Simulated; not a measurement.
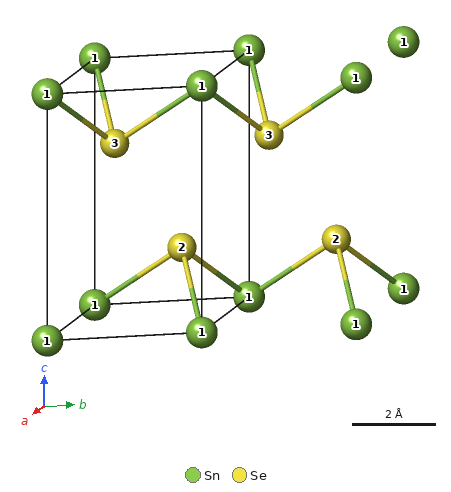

The structure (ball-and-stick view of the cell of the calculation, repeated 1 × 2 × 1, seen slightly off an axis; atoms are numbered from 1 in the order of the input). Near neighbours in the crystal (not all of them lie inside the picture): Sn has 6 Se at 2.72 Å; Se has 3 Sn at 2.72 Å.

**Single-point calculation of SnSe2**

SnSe2 (P-3m1, 3 atoms in the cell), computed with DFT, PBEsol, plane waves, PAW, no spin polarisation.

The structure was built on a prototype by a generator; it need not be a known phase. Figures and captions count atoms from 1; the log counts them from 0 in places.

**Input file**
```yaml
crystal:
  lattice:
    - [3.815874210664, 7.886740819877e-11, 0.0]
    - [-1.9079371054, 3.304644004042, 0.0]
    - [0.0, 0.0, 6.1213284831]
  atoms:
    - { symbol: Sn, position: [0.0, 0.0, 0.0] }
    - { symbol: Se, position: [0.3333333333333, 0.6666666666667, 0.259234692] }
    - { symbol: Se, position: [0.6666666666667, 0.3333333333333, 0.740765308] }
basis:
  ecutwfc: 420
  ecutrho_ratio: 4
kpoints:
  mp_grid: { grid: [10, 10, 6] }
hamiltonian:
  xc: pbesol
scf:
  occupations: { method: gaussian, width: 0.05 }
  mixing: { algorithm: anderson, beta: 0.7 }
output:
  forces: true
  stress: true
```

Launch command:
```bash
dft run input.yaml --threads 4 --pin off --max-ram 9216MiB --backend cpu --events-out ev --progress --plain --runs-dir out
```

**Log**
```
Engine: dft, aarch64-unknown-linux-gnu
Pseudopotentials: kind: paw
Pseudopotential: Sn, paw, valence charge 14, recommended cutoff 420 eV (normal), Sn.paw
Pseudopotential: Se, paw, valence charge 16, recommended cutoff 420 eV (normal), Se.paw
Functional definition: PBEsol
  exchange = pbesol_x
  correlation = pbesol_c
Crystal: 3 atoms, lattice volume = 77.191 Å³
Basis set: ecut = 420 eV, 1485 PW (Γ), exchange–correlation on 54×54×90 points (8 copies of the dense FFT grid, shifted against one another)
Bands: 27, of which v1, the nominal top of the filled ones, is band 23 counted from 1 (22 counted from 0)
Symmetry: 12 space group operations
Space group: P-3m1 (ITA 164), of the structure as read, at distance tolerance 4.3e-5 Å
k-points: 72 of 600
Non-local potential: Sn, projectors of the file, l = 0: 2, l = 1: 2, l = 2: 2, l = 3: 2
Non-local potential: Se, projectors of the file, l = 0: 2, l = 1: 2, l = 2: 3, l = 3: 1
PAW form: soft (Blöchl's): semilocal exchange-correlation on the pseudo side does not see the compensation charge
PAW frozen core: Sn, regenerated for the run's functional, and the local potential with it (the file was generated under x = pbe(κ = 0.804, μ = 0.2195149727645171), c = pbe(β = 0.06672455060314922))
PAW frozen core: Se, regenerated for the run's functional, and the local potential with it (the file was generated under x = pbe(κ = 0.804, μ = 0.2195149727645171), c = pbe(β = 0.06672455060314922))
PAW one-centre angular grid: Sn, 590 points (default); XC on 64 Gauss nodes
PAW one-centre angular grid: Se, 590 points (default); XC on 64 Gauss nodes
Initial density: superposition of atomic densities (neutral atoms: chi_scale 0, normalization atom), corrected by the library's trained network
Initial wavefunctions: pseudopotential atomic-orbital guess
Functional: x = pbesol(κ = 0.804, μ = 0.12345679012345678), c = pbesol(β = 0.046)
SCF iter   1: F=—  HF=-16799.223407 eV  |F-HF|=—  |Δ(HF+E_count)|=         —  Δρ=2.19e-3  dr2=3.60e-3  ethr=1.77e-3  ⟨swp⟩=6.2  Hψ=8435  notcnv=0
preconditioner: auto → Resta (q_TF=auto, 2.503 Å⁻¹)  ε∞=2.9  [insulator: Δε(μ)=0.495 eV  Ē_g=15.483 eV  σ=0.050 eV  W_gap=1.00  n_scr=22 (ndim 8)  ℏωp=21.6 eV  f_vac=0.056  D(μ)=0.00/eV (n_scr^D=0)  ε∞_Penn≈2.9]
SCF iter   2: F=—  HF=-16799.220365 eV  |F-HF|=—  |Δ(HF+E_count)|=   3.04e-3  Δρ=6.90e-4  dr2=2.62e-4  ethr=7.82e-6  ⟨swp⟩=2.0  Hψ=4464  notcnv=0  κ⁻¹=1.0e0(r=1)
SCF iter   3: F=—  HF=-16799.220438 eV  |F-HF|=—  |Δ(HF+E_count)|=   7.32e-5  Δρ=2.41e-4  dr2=5.13e-5  ethr=5.69e-7  ⟨swp⟩=2.0  Hψ=3591  notcnv=0  κ⁻¹=2.7e-2(r=2)
SCF iter   4: F=—  HF=-16799.220439 eV  |F-HF|=—  |Δ(HF+E_count)|=   1.31e-6  Δρ=7.88e-5  dr2=6.28e-6  ethr=1.11e-7  ⟨swp⟩=2.0  Hψ=3600  notcnv=0  κ⁻¹=6.3e-3(r=3)
SCF iter   5: F=—  HF=-16799.220440 eV  |F-HF|=—  |Δ(HF+E_count)|=   1.32e-6  Δρ=2.30e-5  dr2=3.66e-7  ethr=1.37e-8  ⟨swp⟩=3.0  Hψ=3600  notcnv=0  κ⁻¹=2.4e-4(r=4)
SCF iter   6: F=-16799.220441 eV  HF=-16799.220441 eV  |F-HF|=1.07e-7  |Δ(HF+E_count)|=   1.41e-7  Δρ=9.06e-6  dr2=4.96e-8  ethr=2.17e-10  ⟨swp⟩=5.0  Hψ=7548  notcnv=0
SCF 1 converged in 6 iterations: F = -16799.220441 eV  dr2 = 4.96e-8
  greatest PAW one-centre occupation: 1.000 electrons in one spin orbital (limit 2), on the Se atom at site 2 (counted from 0), in its partial waves of l = 2
SCF converged after 6 iterations
Stability not checked: this state was not tested for a lower state beside it, because the mixer in use, unlike msr1, does not test its closes by its own steps (another_mixer; see scf.mixing.algorithm and scf.lower_state_search)
Free energy (F): -16799.220441 eV
Harris-Foulkes:  -16799.220441 eV  (|F-HF|=1.07e-7)
Internal energy: -16799.220441 eV  (E = F + TS)
E sigma→0 (E₀):  -16799.220441 eV
Fermi energy:    8.318286 eV
--- Per-component energies (eV) ---
  E_band       = -862.807411
  E_kinetic    = 424.912525
  E_local      = -5966.260799  (includes V_loc(G=0)·N_el)
  E_nonlocal   = -1214.407577
  E_hartree    = 3055.537049
  E_xc         = -584.605908
  E_vxc        = -291.787469  (∫ρ·V_xc dr)
  E_paw        = -7805.392824  (= ΣΔE_a)
  E_vpaw       = 73.659865  (= ΣTr[D̂ρ^β])
  E_aug_tail   = -0.001225  (compensation charges beyond the density's cutoff)
  E_ewald      = -4711.303423
  E_core_change = 2.301741  (= ΣΔE_core)
  E_smearing   = -0.000000  (= −TS)
  E_closure    = -0.000000  (closes the sum)
  Σ components = -16799.220441   (vs F -16799.220441, Δ=0.00e0)
--- Forces (eV/Å), atoms counted from 1 ---
  atom   1  Sn     0.00000000     0.00000000     0.00000000
  atom   2  Se    -0.00000000     0.00000000    -0.00157686
  atom   3  Se     0.00000000    -0.00000000     0.00157686
  max |Σ_I F_I| component: 2.76e-30 eV/Å
--- Stress (GPa, compression-positive) ---
        0.139524      -0.000000      -0.000000
       -0.000000       0.139524      -0.000000
       -0.000000      -0.000000       0.114940
  P = ⅓ Tr σ = 0.1313 GPa (1.313 kbar)
```

**Results in brief**

| quantity | value |
| --- | --- |
| outcome | converged |
| space group (tolerance 0.01 Å) | P-3m1 (164) |
| electrons treated | 46 |
| free energy | −16799.2204 eV |
| Fermi energy | 8.318 eV |
| pressure | 0.13 GPa |
| largest force (length of the vector) | 0.002 eV/Å |
| hardware | 4 threads of Arm Neoverse V2, 24 GiB of memory available, shared host |
| wall time | 1.8 s (CPU time 6.6 s) |
| peak memory | 0.43 GiB |

**Notes**

Settings chosen away from the usual ones: scf.mixing.algorithm = "anderson", scf.mixing.beta = 0.7.
